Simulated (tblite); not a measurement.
## CH₂BiF₃: geometry relaxation

System: CH₂BiF₃ (BiH2(CF3)), SMILES [H][Bi]([H])[C](F)(F)F.
Method: GFN1-xTB, R-SCC (tblite 0.8.0).

The geometry comes from this level: GFN2-xTB.

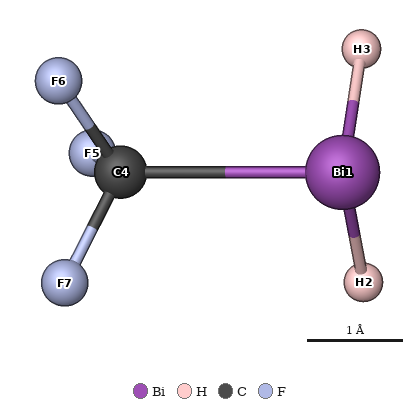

The structure as given in the input (ball-and-stick view, seen at a tilt; atoms are numbered from 1 in the order of the input). Sticks mark near contacts. Bond lengths as drawn: Bi–C 2.38 Å, Bi–H 1.76 Å and C–F 1.34 to 1.35 Å.

The input (run.py)
```python
import json
import numpy as np
from tblite.interface import Calculator
from tblite.interface import symbols_to_numbers
from scipy.optimize import minimize

symbols = list(map(str, np.loadtxt("molecule.xyz", skiprows=2, usecols=0, dtype=str, ndmin=1)))
numbers = np.array(symbols_to_numbers(symbols))
positions = np.loadtxt("molecule.xyz", skiprows=2, usecols=(1, 2, 3), ndmin=2) / 0.52917721

calc = Calculator("GFN1-xTB", numbers, positions, charge=0, uhf=0)
calc.set("verbosity", 0)
calc.set("accuracy", 0.01)
last, frames, energies, grads = [None], [], [], []

def fun(x):
    calc.update(x.reshape(-1, 3))
    last[0] = calc.singlepoint(last[0])
    return float(last[0].get('energy')), last[0].get('gradient').ravel()

def show(x):
    e, g = fun(x)
    frames.append(x.reshape(-1, 3).tolist())
    energies.append(e)
    grads.append(g.reshape(-1, 3).tolist())
    print(f"{len(energies) - 1:4d} {e:16.9f} {np.abs(g).max():12.3e} {np.linalg.norm(g):12.3e}")

print("step      energy/Eh       max grad     grad norm")
show(positions.ravel())
opt = minimize(fun, positions.ravel(), jac=True, method="BFGS", callback=show, options={"gtol": 3e-05, "maxiter": 500})
print("converged:", opt.success, "-", opt.message)
fun(opt.x)
result = last[0]
final = opt.x.reshape(-1, 3)
print("final geometry (angstrom)")
for s, p in zip(symbols, final * 0.529177210903):
    print(f"{s:<2} {p[0]:12.6f} {p[1]:12.6f} {p[2]:12.6f}")
print(f"Energy: {result.get('energy') * 2625.4996:.8f} kJ/mol")
eps = np.atleast_2d(result.get("orbital-energies")) * 27.211386
occ = np.atleast_2d(result.get("orbital-occupations"))
filled = occ.sum(axis=0) if eps.shape[0] == 1 else occ[0]
homo = np.nonzero(filled > 0.5)[0].max()
print("  MO   occupation   energy/eV")
for i in range(max(0, homo - 4), min(eps.shape[1], homo + 5)):
    print(f"{i + 1:4d} {filled[i]:10.4f} {eps[0, i]:12.4f}")
mu = result.get("dipole") * 2.541746
print(f"Dipole moment: {np.linalg.norm(mu):.4f} D, components " + " ".join(f"{c:.4f}" for c in mu))
q = result.get("charges")
print("Charges:", " ".join(f"{s}{i + 1}={c:+.4f}" for i, (s, c) in enumerate(zip(symbols, q))))
out = {k: np.asarray(result.get(k)).tolist() for k in ("energy", "gradient", "charges", "dipole", "orbital-energies", "orbital-occupations")}
out.update(symbols=symbols, positions=(positions * 0.529177210903).tolist(), final=final.tolist(), frames=frames, step_energies=energies, grads=grads, success=bool(opt.success))
json.dump(out, open("results.json", "w"))
```

File molecule.xyz
```
7

Bi     0.552430     1.022910     1.143250
H      1.966650     0.943650     0.092450
H     -0.159010     2.179660     0.018480
C     -0.426850    -0.741910    -0.116210
F     -0.409800    -0.531220    -1.441260
F     -1.721130    -0.950780     0.215800
F      0.197710    -1.922310     0.087480
```

Launched with:
```bash
python run.py
```

The program's output
```
step      energy/Eh       max grad     grad norm
   0    -20.845058109    8.665e-03    1.612e-02
   1    -20.845267734    7.125e-03    1.075e-02
   2    -20.845497096    3.534e-03    8.473e-03
   3    -20.845581704    4.328e-03    7.701e-03
   4    -20.845669411    2.779e-03    4.595e-03
   5    -20.845693105    1.560e-03    3.422e-03
   6    -20.845714179    2.089e-03    3.388e-03
   7    -20.845733705    1.756e-03    3.464e-03
   8    -20.845752640    1.675e-03    3.178e-03
   9    -20.845768594    1.196e-03    2.937e-03
  10    -20.845783844    1.593e-03    2.740e-03
  11    -20.845794294    1.386e-03    2.003e-03
  12    -20.845798264    5.958e-04    9.537e-04
  13    -20.845799166    3.276e-04    5.666e-04
  14    -20.845799661    3.017e-04    5.940e-04
  15    -20.845800451    4.027e-04    7.440e-04
  16    -20.845801593    4.896e-04    8.390e-04
  17    -20.845802451    3.536e-04    6.520e-04
  18    -20.845802927    2.117e-04    4.196e-04
  19    -20.845803198    1.896e-04    3.797e-04
  20    -20.845803452    2.177e-04    3.984e-04
  21    -20.845803678    2.174e-04    3.375e-04
  22    -20.845803815    1.310e-04    2.386e-04
  23    -20.845803903    1.041e-04    2.327e-04
  24    -20.845804023    2.229e-04    3.131e-04
  25    -20.845804217    3.202e-04    4.181e-04
  26    -20.845804522    3.607e-04    4.814e-04
  27    -20.845804863    2.635e-04    4.007e-04
  28    -20.845805017    1.344e-04    2.291e-04
  29    -20.845805082    7.007e-05    1.192e-04
  30    -20.845805100    5.000e-05    9.536e-05
  31    -20.845805113    3.987e-05    7.792e-05
  32    -20.845805124    3.467e-05    8.024e-05
  33    -20.845805140    5.247e-05    1.128e-04
  34    -20.845805167    9.193e-05    1.649e-04
  35    -20.845805216    1.396e-04    2.296e-04
  36    -20.845805306    1.970e-04    3.117e-04
  37    -20.845805472    2.713e-04    4.207e-04
  38    -20.845805775    3.708e-04    5.690e-04
  39    -20.845806314    5.029e-04    7.686e-04
  40    -20.845807239    6.661e-04    1.016e-03
  41    -20.845808681    8.528e-04    1.247e-03
  42    -20.845810186    8.658e-04    1.246e-03
  43    -20.845811459    6.132e-04    8.941e-04
  44    -20.845812365    1.980e-04    3.777e-04
  45    -20.845812482    9.860e-05    2.377e-04
  46    -20.845812619    1.076e-04    2.299e-04
  47    -20.845812803    1.500e-04    2.656e-04
  48    -20.845812885    1.578e-04    2.682e-04
  49    -20.845813008    1.288e-04    2.529e-04
  50    -20.845813160    1.396e-04    2.183e-04
  51    -20.845813260    1.112e-04    1.526e-04
  52    -20.845813299    4.440e-05    7.691e-05
  53    -20.845813308    1.971e-05    5.232e-05
converged: True - Optimization terminated successfully.
final geometry (angstrom)
Bi     0.566286     0.969210     1.135093
H      1.937302     0.953617     0.025745
H     -0.210157     2.150110     0.080110
C     -0.404743    -0.722370    -0.116248
F     -0.347524    -0.558407    -1.452552
F     -1.714806    -0.873447     0.187587
F      0.173643    -1.918713     0.140255
Energy: -54730.67450075 kJ/mol
  MO   occupation   energy/eV
  12     2.0000     -14.2581
  13     2.0000     -14.2539
  14     2.0000     -12.8013
  15     2.0000     -12.3649
  16     2.0000     -11.6392
  17     0.0000      -4.9015
  18     0.0000      -3.1627
  19     0.0000      -1.9768
  20     0.0000      -1.0544
Dipole moment: 5.6051 D, components 1.7861 3.0257 4.3672
Charges: Bi1=+0.5464 H2=-0.1131 H3=-0.1131 C4=+0.5068 F5=-0.2667 F6=-0.2801 F7=-0.2802
```

Trajectory as extended XYZ (Å, eV, eV/Å), 15 of the 54 frames kept, from step=0 to step=53
```
7
Properties=species:S:1:pos:R:3:forces:R:3 step=0 energy=-567.22293
Bi    0.5524    1.0229    1.1433   -0.2477  -0.4456  -0.2288
H     1.9667    0.9436    0.0925    0.0019  -0.0061  -0.0175
H    -0.1590    2.1797    0.0185   -0.0077   0.0009  -0.0180
C    -0.4269   -0.7419   -0.1162    0.2033   0.3812   0.3654
F    -0.4098   -0.5312   -1.4413    0.0049   0.0328  -0.1973
F    -1.7211   -0.9508    0.2158   -0.0259   0.0558   0.0516
F     0.1977   -1.9223    0.0875    0.0713  -0.0191   0.0447
7
Properties=species:S:1:pos:R:3:forces:R:3 step=4 energy=-567.23956
Bi    0.5341    0.9901    1.1276    0.0149   0.0294   0.0453
H     1.9649    0.9417    0.0912   -0.0487  -0.0400   0.0033
H    -0.1599    2.1773    0.0174   -0.0114  -0.0623   0.0080
C    -0.4190   -0.7278   -0.1087   -0.0338  -0.0715  -0.1429
F    -0.4081   -0.5279   -1.4425    0.0094   0.0154  -0.0155
F    -1.7144   -0.9406    0.2217    0.0132   0.0800   0.0552
F     0.2024   -1.9128    0.0932    0.0564   0.0489   0.0467
7
Properties=species:S:1:pos:R:3:forces:R:3 step=8 energy=-567.24183
Bi    0.5317    0.9860    1.1298    0.0072   0.0109   0.0231
H     1.9581    0.9357    0.0914   -0.0181  -0.0298  -0.0002
H    -0.1620    2.1685    0.0182   -0.0187  -0.0298   0.0015
C    -0.4182   -0.7272   -0.1173    0.0457   0.0861   0.0693
F    -0.4078   -0.5274   -1.4490   -0.0279  -0.0604  -0.0211
F    -1.7118   -0.9294    0.2283    0.0309   0.0034  -0.0367
F     0.2100   -1.9062    0.0987   -0.0192   0.0196  -0.0360
7
Properties=species:S:1:pos:R:3:forces:R:3 step=11 energy=-567.24296
Bi    0.5317    0.9860    1.1345    0.0042   0.0047   0.0025
H     1.9517    0.9284    0.0915    0.0099  -0.0152  -0.0021
H    -0.1655    2.1594    0.0189   -0.0197   0.0010  -0.0011
C    -0.4139   -0.7199   -0.1184   -0.0061  -0.0153  -0.0340
F    -0.4102   -0.5329   -1.4547   -0.0013  -0.0163   0.0713
F    -1.7073   -0.9212    0.2293    0.0300   0.0072  -0.0201
F     0.2135   -1.8997    0.0989   -0.0171   0.0340  -0.0165
7
Properties=species:S:1:pos:R:3:forces:R:3 step=15 energy=-567.24313
Bi    0.5321    0.9864    1.1348    0.0019   0.0016  -0.0053
H     1.9521    0.9263    0.0913    0.0058  -0.0100  -0.0009
H    -0.1677    2.1587    0.0189   -0.0128  -0.0004   0.0009
C    -0.4135   -0.7193   -0.1189    0.0038   0.0090   0.0207
F    -0.4102   -0.5338   -1.4528    0.0048   0.0088  -0.0182
F    -1.7064   -0.9201    0.2284   -0.0083  -0.0002   0.0006
F     0.2135   -1.8982    0.0982    0.0049  -0.0088   0.0022
7
Properties=species:S:1:pos:R:3:forces:R:3 step=19 energy=-567.24320
Bi    0.5328    0.9871    1.1342    0.0017   0.0016   0.0000
H     1.9536    0.9224    0.0909   -0.0039  -0.0008  -0.0027
H    -0.1722    2.1579    0.0191   -0.0001  -0.0041   0.0000
C    -0.4131   -0.7186   -0.1179    0.0006   0.0002  -0.0070
F    -0.4090   -0.5325   -1.4526    0.0044   0.0068   0.0044
F    -1.7066   -0.9187    0.2280    0.0070  -0.0057   0.0007
F     0.2145   -1.8977    0.0982   -0.0097   0.0021   0.0046
7
Properties=species:S:1:pos:R:3:forces:R:3 step=23 energy=-567.24322
Bi    0.5332    0.9875    1.1341   -0.0001  -0.0015   0.0034
H     1.9535    0.9215    0.0904   -0.0033   0.0013  -0.0043
H    -0.1733    2.1573    0.0191    0.0014  -0.0023  -0.0018
C    -0.4129   -0.7182   -0.1179    0.0000  -0.0001   0.0053
F    -0.4080   -0.5312   -1.4523    0.0028   0.0016   0.0018
F    -1.7061   -0.9192    0.2279   -0.0039   0.0028  -0.0027
F     0.2135   -1.8977    0.0988    0.0031  -0.0018  -0.0018
7
Properties=species:S:1:pos:R:3:forces:R:3 step=26 energy=-567.24324
Bi    0.5336    0.9875    1.1347    0.0008   0.0004  -0.0050
H     1.9526    0.9208    0.0888   -0.0050   0.0015  -0.0002
H    -0.1740    2.1562    0.0187    0.0025  -0.0038   0.0028
C    -0.4127   -0.7182   -0.1173    0.0012   0.0045   0.0186
F    -0.4063   -0.5294   -1.4511    0.0010  -0.0001  -0.0107
F    -1.7064   -0.9190    0.2272   -0.0030   0.0016  -0.0033
F     0.2133   -1.8979    0.0990    0.0024  -0.0040  -0.0021
7
Properties=species:S:1:pos:R:3:forces:R:3 step=30 energy=-567.24325
Bi    0.5341    0.9876    1.1352    0.0009   0.0002  -0.0013
H     1.9511    0.9204    0.0872   -0.0003   0.0008  -0.0004
H    -0.1744    2.1545    0.0185   -0.0005   0.0000   0.0021
C    -0.4125   -0.7179   -0.1160   -0.0001  -0.0010  -0.0026
F    -0.4046   -0.5278   -1.4502    0.0009  -0.0012   0.0018
F    -1.7067   -0.9186    0.2263   -0.0001   0.0011  -0.0005
F     0.2130   -1.8981    0.0991   -0.0008   0.0000   0.0009
7
Properties=species:S:1:pos:R:3:forces:R:3 step=34 energy=-567.24326
Bi    0.5343    0.9875    1.1350   -0.0003  -0.0021   0.0034
H     1.9509    0.9205    0.0868    0.0014   0.0010  -0.0023
H    -0.1746    2.1544    0.0189   -0.0013   0.0018  -0.0003
C    -0.4125   -0.7180   -0.1161    0.0006   0.0014   0.0035
F    -0.4041   -0.5279   -1.4500    0.0005  -0.0012  -0.0047
F    -1.7068   -0.9183    0.2260    0.0001   0.0004  -0.0006
F     0.2128   -1.8983    0.0993   -0.0010  -0.0012   0.0010
7
Properties=species:S:1:pos:R:3:forces:R:3 step=38 energy=-567.24327
Bi    0.5364    0.9866    1.1349   -0.0010  -0.0048   0.0068
H     1.9498    0.9220    0.0826    0.0031   0.0016  -0.0034
H    -0.1772    2.1539    0.0225   -0.0019   0.0030  -0.0021
C    -0.4119   -0.7183   -0.1160    0.0010   0.0061   0.0180
F    -0.4000   -0.5290   -1.4495   -0.0006  -0.0015  -0.0191
F    -1.7075   -0.9155    0.2235    0.0013  -0.0013  -0.0012
F     0.2104   -1.8997    0.1018   -0.0018  -0.0030   0.0009
7
Properties=species:S:1:pos:R:3:forces:R:3 step=42 energy=-567.24339
Bi    0.5576    0.9748    1.1352    0.0023  -0.0069   0.0033
H     1.9391    0.9424    0.0396    0.0032   0.0050   0.0007
H    -0.2023    2.1519    0.0639   -0.0003  -0.0027  -0.0020
C    -0.4059   -0.7218   -0.1157   -0.0069   0.0064   0.0445
F    -0.3595   -0.5478   -1.4499   -0.0042  -0.0055  -0.0356
F    -1.7131   -0.8844    0.1975    0.0169  -0.0061  -0.0080
F     0.1841   -1.9151    0.1293   -0.0109   0.0098  -0.0029
7
Properties=species:S:1:pos:R:3:forces:R:3 step=45 energy=-567.24346
Bi    0.5645    0.9703    1.1351    0.0033  -0.0027   0.0013
H     1.9360    0.9513    0.0270    0.0048   0.0037   0.0006
H    -0.2090    2.1522    0.0786   -0.0012  -0.0051  -0.0016
C    -0.4041   -0.7228   -0.1161   -0.0017   0.0029   0.0005
F    -0.3482   -0.5575   -1.4523   -0.0015   0.0006  -0.0019
F    -1.7137   -0.8742    0.1893   -0.0049  -0.0021  -0.0014
F     0.1746   -1.9193    0.1384    0.0012   0.0026   0.0026
7
Properties=species:S:1:pos:R:3:forces:R:3 step=49 energy=-567.24347
Bi    0.5617    0.9717    1.1353    0.0008   0.0019  -0.0033
H     1.9388    0.9488    0.0337    0.0009   0.0015   0.0014
H    -0.2054    2.1518    0.0720    0.0006  -0.0043   0.0017
C    -0.4055   -0.7219   -0.1162   -0.0025  -0.0047  -0.0046
F    -0.3548   -0.5545   -1.4526   -0.0010   0.0004   0.0066
F    -1.7137   -0.8793    0.1931    0.0028   0.0010  -0.0018
F     0.1790   -1.9165    0.1347   -0.0015   0.0042   0.0001
7
Properties=species:S:1:pos:R:3:forces:R:3 step=53 energy=-567.24348
Bi    0.5663    0.9692    1.1351    0.0006  -0.0004   0.0001
H     1.9373    0.9536    0.0257   -0.0001   0.0008   0.0008
H    -0.2102    2.1501    0.0801   -0.0007  -0.0003  -0.0010
C    -0.4047   -0.7224   -0.1163    0.0006  -0.0003   0.0002
F    -0.3475   -0.5584   -1.4526    0.0000   0.0002  -0.0001
F    -1.7148   -0.8734    0.1876    0.0003   0.0009   0.0007
F     0.1736   -1.9187    0.1403   -0.0007  -0.0009  -0.0007
```

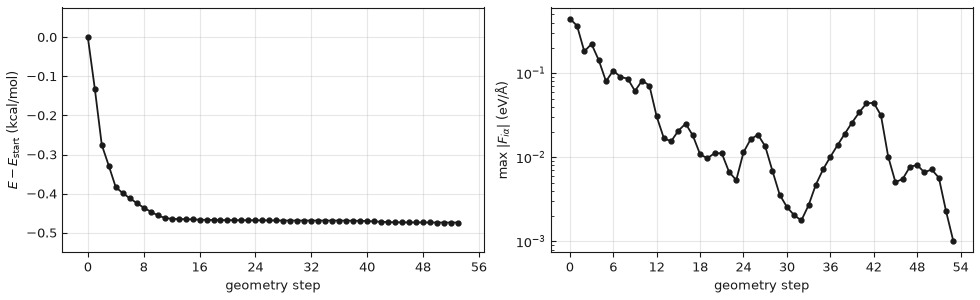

Progress of the relaxation, step by step (steps are counted from 0).

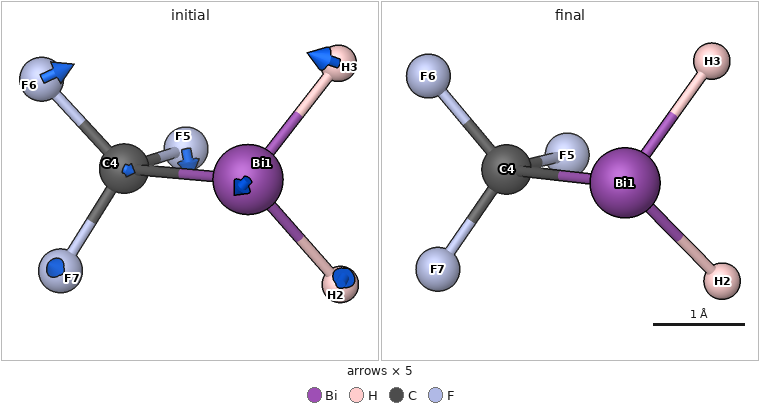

Before (left) and after (right) the relaxation, at one scale (ball-and-stick view, seen at a tilt). The blue arrows give the displacements, magnified 5 times. The atom that moves furthest after the best rigid fit is H3 (0.085 Å). Largest moves by element: H 0.085 Å, F 0.083 Å, Bi 0.056 Å, C 0.030 Å. Among the contacts that change: Bi1–C4 2.379 → 2.317 Å, C4–F5 1.342 → 1.348 Å. After 53 geometry steps the energy has fallen by 0.47 kcal/mol. Largest force component: 0.45 eV/Å at the start, 0.001 eV/Å at the end. (Atoms are counted from 1 in the order of the input.)

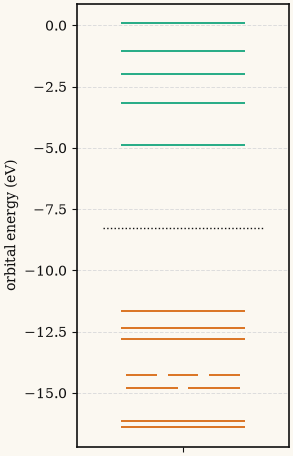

Orbital energies near the frontier; the dotted line parts filled from empty levels, and levels within 0.02 eV of each other stand side by side. Highest filled −11.64 eV, lowest empty −4.90 eV, 6.74 eV apart.

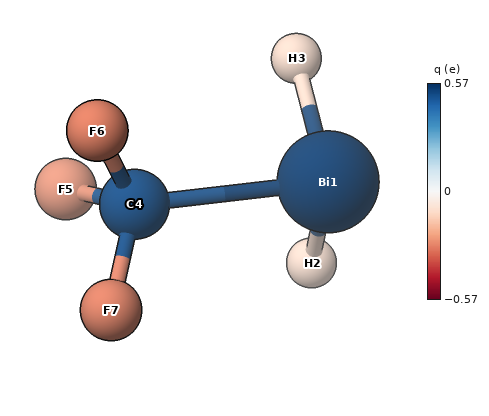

Mulliken charges, as the colour of each atom (ball-and-stick view, seen at a tilt; atoms are numbered from 1 in the order of the input). By element: Bi +0.55, H −0.11, C +0.51 and F −0.28 to −0.27 e.

Results in brief

```tsv
quantity	value
outcome	converged
total energy	−20.845813 hartree
basis functions	24
largest force	0.001 eV/Å
HOMO	−11.64 eV
LUMO	−4.90 eV
dipole moment	5.61 D
hardware	1 thread of Intel Xeon @ 2.50GHz (Skylake/Cascade Lake), 189 GiB of memory available, shared host
wall time	1.6 s
peak memory	0.085 GiB
```
